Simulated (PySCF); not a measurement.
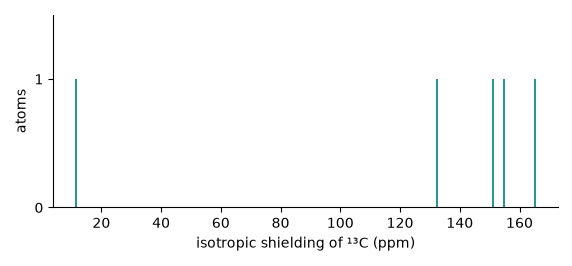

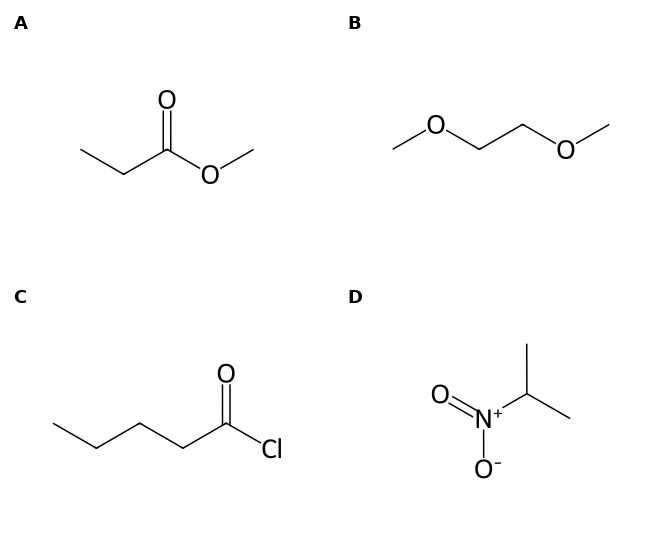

The sticks are computed shieldings of one of the molecules, for one fixed geometry (PBE0-D3(BJ)/def2-SVP) without averaging over rotations. Low shielding means a high chemical shift. Method: GIAO KT3/pcSseg-1 NMR shielding, non-relativistic, gas phase (PySCF 2.14.0).

> Which molecule gives this pattern?

C, `CCCCC(=O)Cl`. Its 5 C atoms give lines at 11.5, 132.4, 151.2, 154.9, 165.1 ppm.

Timing: 4 timed runs behind this (KT3/pcSseg-1 NMR shielding; inputs of 13 to 16 atoms) took 14 to 23 s of wall time each, on one thread of Arm Neoverse V2. The hosts were shared with other jobs, which can slow a run.
